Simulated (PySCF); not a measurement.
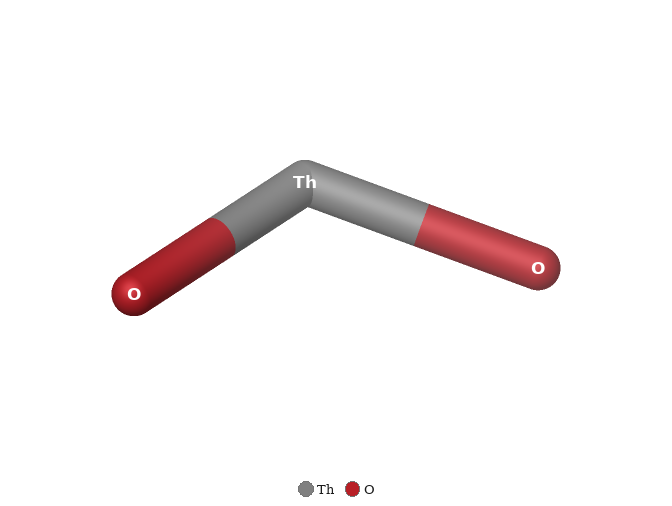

Charge 0, singlet. Computed geometry: PBE0/RSC97/def2-TZVP with core potentials optimisation. Level of theory: RKS-based PBE0, Th Stuttgart RSC 1997 with ECP60, O def2-TZVP; scalar-relativistic core potentials; density fitting (PySCF 2.14.0).

Q: What is the ideal-gas entropy at 298 K (rigid rotor, harmonic)?

A: 285.4 J/(mol K).

Q: Give the mean static polarisability at this level.

A: 44.0 bohr³.

Q: Give the HOMO–LUMO gap at this level.

A: 4.27 eV.

Q: Estimate the HOMO energy (Kohn–Sham orbital).

A: −6.51 eV.

The search tried a few shapes and spins; others may lie lower.

Run time: the PySCF run behind this (3 atoms in its input) took 47 s of wall time on 4 threads of Arm Neoverse V2. The host was shared with other jobs.
